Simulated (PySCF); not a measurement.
## Electronic structure of C$_{4}$H$_{4}$F$_{2}$ (SMILES C#CC(C)(F)F) in real space

```xyz
10

C     2.2757    0.3688    0.3031
C     1.1576   -0.0125    0.1151
C    -0.1970   -0.4939   -0.1331
C    -1.2445    0.2838    0.6479
F    -0.2807   -1.8256    0.1743
F    -0.4737   -0.4299   -1.4726
H     3.2512    0.7151    0.4773
H    -1.2038    1.3316    0.3622
H    -2.2291   -0.1191    0.4201
H    -1.0469    0.1862    1.7120
```

Geometry: GFN2-xTB.

Level of theory: PBE0/pcSseg-1, SCF density, gas phase, non-relativistic in PySCF 2.14.0.

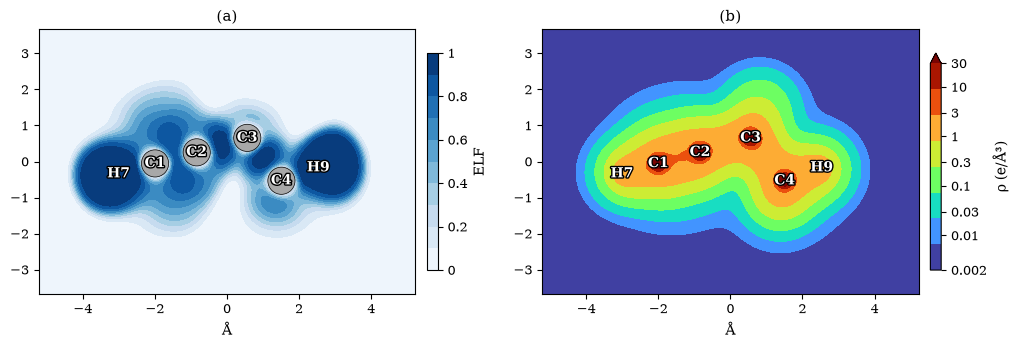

Figure 1. (a) electron localisation function; (b) electron density on the plane of atoms C2, C3 and C4. Grey discs cover the atomic cores in the ELF map.

**What do the fields say about this system?**

- The section cuts through C and H sites.
- C–C (1.20 Å): ρ is about 2.8 e/Å³ halfway; the ELF peaks at about 0.85 between the atoms; a short, multiple covalent bond.
- C–H (1.05 Å): ρ is about 2.1 e/Å³ halfway; the ELF climbs to about 1 towards the hydrogen, as it does in any bond to H (an ordinary covalent bond to hydrogen).

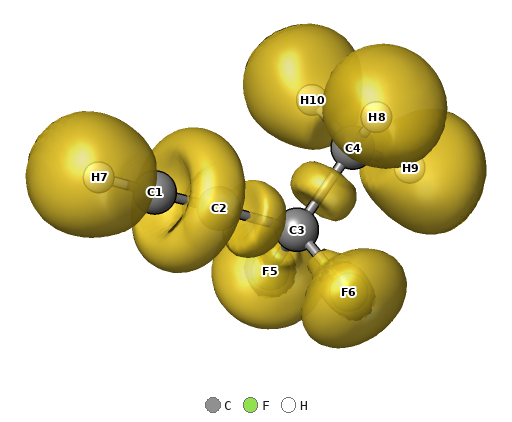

Figure 2. Isosurface of the electron localisation function at 0.75 (yellow), seen at a tilt. Only the valence region is drawn (cores and ρ < 0.01 e/Å³ removed).

**Where are the electrons localised?**

The ELF exceeds this value in three regions between bonded C–C atoms (shared pairs), four regions around hydrogen nuclei and two regions on F in which the atom's valence shell and bonds are merged. Along the contacts the grid gives the following. C–F (1.37 Å): the ELF peaks at about 0.85 between the atoms: a polar covalent bond.

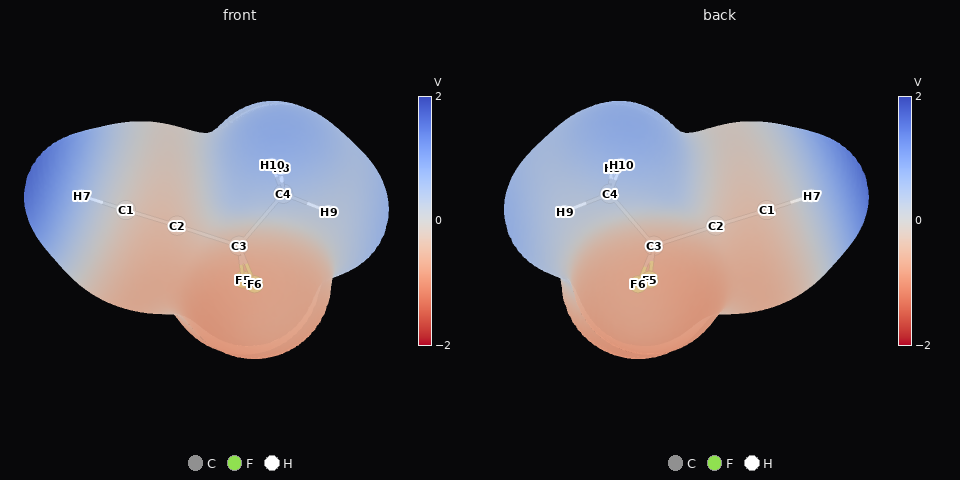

Figure 3. The molecular electrostatic potential painted on the density surface at 0.001 e/bohr³, seen from the front and from behind; red is negative and blue positive.

**Where is the surface potential most negative and most positive?**

The most negative region (about −0.9 V) lies over F5 and F6, the most positive (about +1.5 V) over H7.

The PBE0/pcSseg-1 NMR shielding run behind this (10 atoms in its input) needed 43 s of wall time on one thread of Intel Xeon at 2.5 GHz, with a peak memory of 0.55 GiB. The host was shared, so the time is rough.
